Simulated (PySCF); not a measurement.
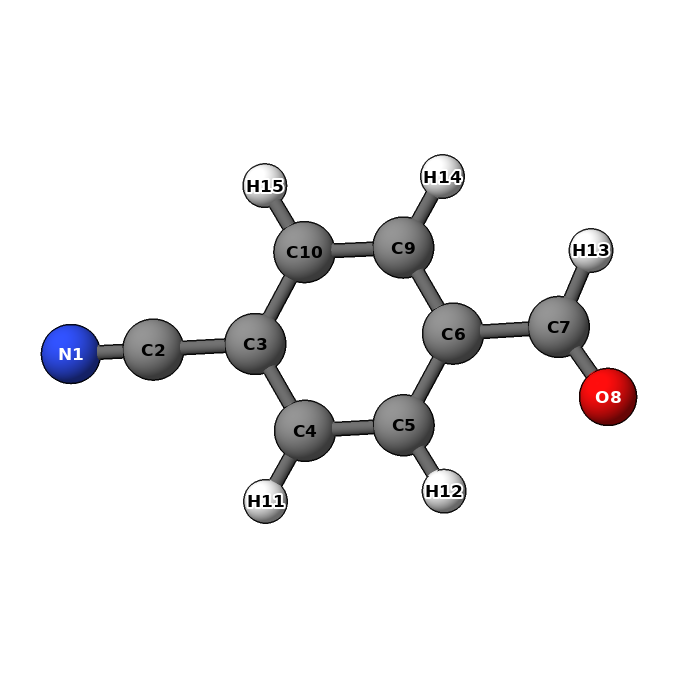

The geometry was computed by an optimisation with PBE0-D3(BJ)/def2-TZVP. No frequency run is at hand to confirm it as a minimum. Properties computed with GIAO ωB97X-D/pcSseg-2 NMR shielding, non-relativistic, IEF-PCM chloroform (PySCF 2.14.0). Principal shieldings σ11 ≤ σ22 ≤ σ33, span Ω = σ33 − σ11, skew κ = 3(σiso − σ22)/Ω.

**Which C atom has the most anisotropic shielding?**

C2, with a span of 365 ppm.

Give the shielding tensors of the C atoms.

```
atom     σ11    σ22    σ33   σiso      Ω      κ
  C2   −71.5  −54.3  293.6   55.9  365.2   0.91
  C3   −56.8   63.6  165.1   57.3  221.9  −0.09
  C4   −71.6   17.2  174.4   40.0  246.0   0.28
  C5   −61.2   15.6  189.0   47.8  250.2   0.39
  C6   −62.6    4.8  165.3   35.8  227.8   0.41
  C7  −105.2  −41.1   82.0  −21.4  187.1   0.32
  C9   −66.7    7.6  177.4   39.5  244.1   0.39
 C10   −74.2   18.1  174.2   39.4  248.5   0.26
```

Shieldings and span in ppm.

The wB97X-D/pcSseg-2 NMR shielding run behind this (15 atoms in its input) took 3.8 min of wall time on 2 threads of Intel Xeon at 2.5 GHz, with a peak memory of 2.8 GiB. The host was shared with other jobs, which can slow a run.
